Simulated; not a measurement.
# Single-point calculation of BHS

System: BHS.
Method: revPBE/6-311+G**, RKS.

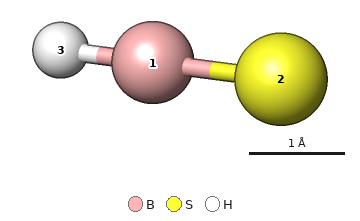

The structure as given in the input (ball-and-stick view, seen at a tilt; atoms are numbered from 1 in the order of the input). Bond lengths as drawn: B–H 1.14 Å and B–S 1.59 Å.

## Input
```yaml
crystal:
  periodic: [false, false, false]
  atoms:
    - symbol: B
      position_ang: [-0.477430, 0.029610, 1.360670]
    - symbol: S
      position_ang: [-0.972370, 1.402660, 1.996680]
    - symbol: H
      position_ang: [-0.121690, -0.959270, 0.907060]
basis:
  gaussian:
    orbitals: 6-311+G_st__st_.json
    ghost_atoms: [{symbol: H, position_ang: [1.029330, -0.201110, -1.831560]}, {symbol: H, position_ang: [0.542180, -0.271900, -2.432860]}]
magnetization:
  spin_polarized: false
  initial_magnetization: 0
hamiltonian:
  xc: {name: revPBE}
```

Hardware: 1 thread of Intel Xeon @ 2.70GHz, 189 GiB of memory available, shared host.

Run as:
```bash
dft run job.yaml --threads 1 --pin off --max-ram 2610MiB --events-out events.jsonl --progress --plain --runs-dir runs
```

## Output
```
Functional definition: revPBE
  name "revPBE"
  parameter kappa = 1.245
  parameter beta = 0.06672455060314922
  exchange = pbe_x(kappa = kappa, mu = beta*pi^2/3)
  correlation = pbe_c(beta = beta)
601 factors; their error is unknown
mean field evaluation 1: about -11523.5069 eV, gradient 3.0e1 eV
mean field evaluation 2: about -11517.6571 eV, gradient 4.8e1 eV
mean field evaluation 4: about -11526.4071 eV, gradient 2.2e0 eV
mean field evaluation 8: about -11526.4093 eV, gradient 2.6e-2 eV
mean field -11526.40927582 eV, -423.5877280056 hartree, gradient 4.4e-5 eV, S^2 0.000000; 0 other end points of the search recorded, 0 dependent functions left out
reference -11526.40931799 eV, -423.5877295555 hartree; 11, 11 occupied and 60, 60 virtual orbitals, 601 factors
Total energy: -11526.40931799 eV, -423.5877295555 hartree
```

## Results in brief

```csv
quantity,value
outcome,converged
total energy,−423.587730 hartree
basis functions,71
SCF solution under orbital rotations,stable
wall time,0.81 s
peak memory,0.096 GiB
```
